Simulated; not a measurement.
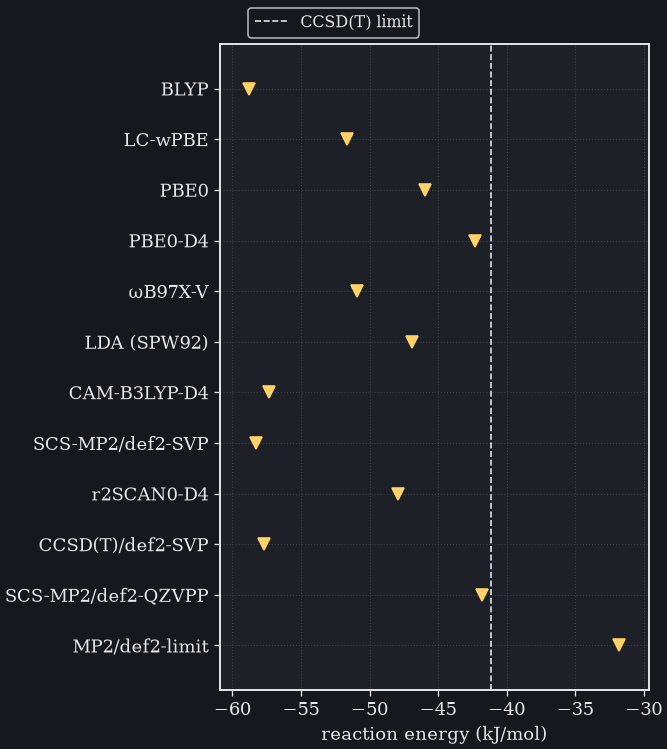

Electronic reaction energy of CH₄BClSe (CB(Cl)[SeH]) + HF (F) → CH₄BFSe (CB(F)[SeH]) + HCl (Cl) (SMILES in brackets) at several levels (functionals in def2-TZVPP unless a basis is named), isolated molecules at PBE0-D4 triple-zeta geometries, minima by their frequencies, no zero-point or thermal terms. The line is frozen-core CCSD(T) at the basis limit (MP2 extrapolated from triple and quadruple zeta, plus CCSD(T) less MP2 in a smaller set). No dispersion term is added to BLYP, LC-wPBE and PBE0. The distance of SCS-MP2/def2-SVP, CCSD(T)/def2-SVP and SCS-MP2/def2-QZVPP to the limit includes basis error. The limit lies 5.5 kJ/mol from CCSD(T)/def2-TZVPP, so the line itself is uncertain by a part of that.

Q: What range do the values span, the line included?

A: From −58.8 kJ/mol (BLYP) to −31.8 kJ/mol (MP2/def2-limit).

Q: Which level comes closest to the line (CCSD(T) limit), and which misses most?

A: Closest SCS-MP2/def2-QZVPP (−41.8 kJ/mol), against −41.2 kJ/mol; farthest BLYP (−58.8 kJ/mol).

Note: no scalar relativity up to krypton; outer-core shells are correlated without core-valence functions, which makes the correlated values less sure.
